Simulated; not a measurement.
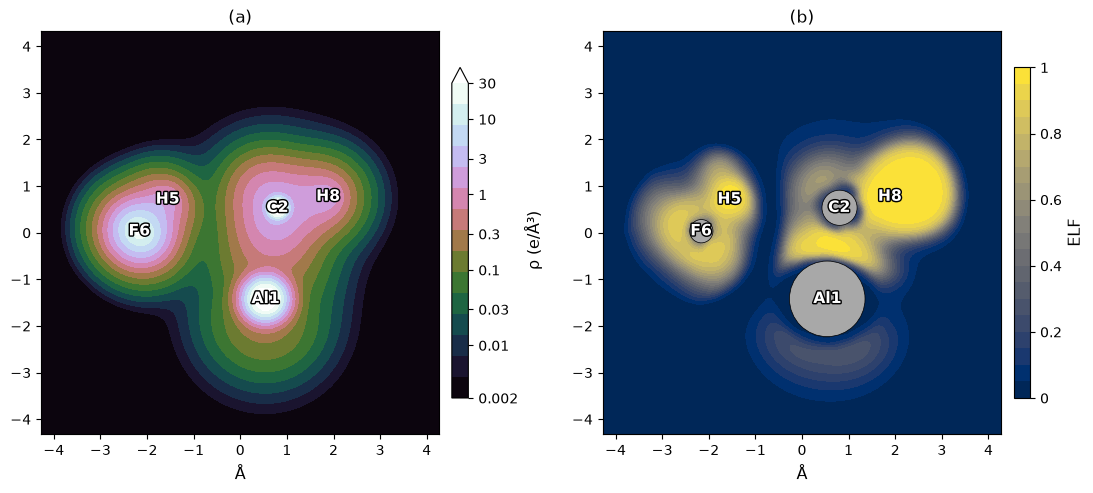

Figure. CH5Al···HF. (a) total electron density; (b) electron localisation function on the plane of atoms Al1, C2 and H8. Grey discs cover the atomic cores in the ELF map.

Not at a stationary point (largest force 1.0 eV/Å).

Level of theory: RKS B3LYP-D4/def2-SVP.

```xyz
9

Al   -0.8013   -0.9639    0.3103
C    -0.3274    0.9236   -0.0026
H    -1.3227   -1.8558   -0.8925
H    -0.7789   -1.5268    1.7936
H     1.8462    0.1452   -0.5407
F     2.1487   -0.7153   -0.5043
H     0.4821    1.2741    0.6650
H    -1.1915    1.5771    0.2232
H    -0.0550    1.1419   -1.0520
```

Question: What does the map show?

Answer: The plane passes through Al, C, H and F nuclei.
C2···H5 (2.37 Å): the density falls to about 0.08 e/Å³ on the way; the ELF dips to about 0.05 between them.
C–Al (1.97 Å): ρ is about 0.7 e/Å³ halfway; the ELF peaks at about 1 between the atoms; a shared but strongly polarised pair.
F–H (0.91 Å): ρ is about 4.8 e/Å³ halfway; the ELF climbs to about 1 towards the hydrogen, as it does in any bond to H; a covalent bond by its length.
C–H (1.11 Å): the density is about 1.8 e/Å³ at the midpoint; the ELF climbs to about 1 towards the hydrogen (an ordinary covalent bond to hydrogen).
The ELF also peaks beside F6, away from the bonds: lone-pair regions.

Time and hardware: the B3LYP-D4/def2-SVP relaxation behind this (9 atoms in its input) needed 16 s of wall time on 2 threads of Arm Neoverse V1, with a peak memory of 0.14 GiB. Launch command: `dft run input.yaml --threads 2 --pin off --max-ram 3072MiB --backend cpu --events-out ev --progress --plain --runs-dir out`. The host was shared, and the program was a development build.
